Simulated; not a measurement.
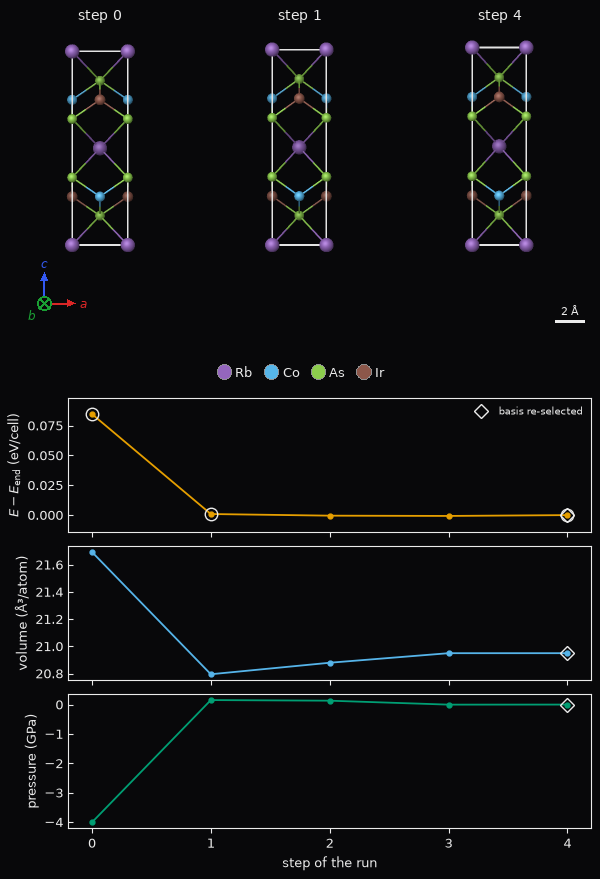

Frames of a relaxation of solid RbCoAs2Ir (a generated structure, set up in I-4m2), marked on the history of the run. Style: ball-and-stick. Shown: the conventional cell (2 times the calculation's cell), along the b axis. Lengths and directions refer to the drawn axes.

Computed with DFT PBEsol, scalar-relativistic, plane waves, PAW.

Input
```yaml
crystal:
  lattice:
    - [-1.9830258115, 1.9830258115, 6.8958326554]
    - [1.9830258115, -1.9830258115, 6.8958326554]
    - [1.9830258115, 1.9830258115, -6.8958326554]
  atoms:
    - { symbol: Rb, position: [0.0, 0.0, 0.0] }
    - { symbol: Co, position: [0.25, 0.75, 0.5] }
    - { symbol: As, position: [0.3488011, 0.3488011, 0.0] }
    - { symbol: As, position: [0.6511989, 0.6511989, 0.0] }
    - { symbol: Ir, position: [0.75, 0.25, 0.5] }
basis:
  ecutwfc: 420
kpoints:
  mp_grid: { grid: [12, 12, 12] }
hamiltonian:
  xc: pbesol
scf:
  occupations: { method: gaussian, width: 0.1 }
output:
  forces: true
  stress: true
  eigenvalues: true
  write_density: true
  write_potential: true
  elf: true
  volumetric_format: npy
relax:
  adjacent_minimum: "off"
  f_tol: 0.005
  max_steps: 80
  cell: { stress_tol: 0.05 }
```

Run as
```bash
dft run input.yaml --threads 2 --pin off --max-ram 6144MiB --backend cpu --events-out ev --progress --plain --runs-dir out
```

### Describe the path.

After 3 accepted moves (4 points after the start) the energy has fallen by 84.7 meV per cell of the calculation. Largest force component: 0.45 eV/Å at the start, 0.001 eV/Å at the end. The pressure goes from −4.01 to 0.00 GPa. The SCF was repeated once at an unchanged geometry on a basis and grid sized afresh for the cell, which shifted the energy by 0.7 meV per cell of the calculation at most. The largest moves relative to the cell, 0.004 Å, are those of As3 and As4. As4 goes along +c. Rb and Ir and Co stay in place. The drawn cell changes as follows: a = b 3.966 → 3.859 Å (−2.7 %), c 13.792 → 14.068 Å (+2.0 %); the volume changes by −3.4 %. Some distances before and after: Rb1–As3 3.495 → 3.462 Å, As3–Ir5 2.406 → 2.375 Å, Co2–As3 2.406 → 2.375 Å. Among the angles between lasting bonds that change: As3–Ir5–As3 111.0° → 108.6°, As3–Co2–As3 111.0° → 108.6°. The space group stays I-4m2 (No. 119). Cost: 5.1 min on 2 threads of Arm Neoverse V1, on a shared host, peak memory 0.84 GiB. Energy changes below include the shifts from bases selected anew. From step 0 to 1: volume −4.1 %, energy −83.8 meV per cell of the calculation. From step 1 to 4: volume +0.7 %, energy −0.9 meV per cell of the calculation.

```
step  E − E(0), meV/atom  largest force component, eV/Å  pressure, GPa  volume, Å³/atom                      note
   0                0.00                         0.4470          -4.01           21.694                          
   1              -16.75                         0.0204           0.15           20.795                          
   2              -17.03                         0.0088           0.13           20.879                          
   3              -17.07                         0.0010           0.00           20.950                          
   4              -16.93                         0.0010           0.00           20.950  same geometry, new basis
```
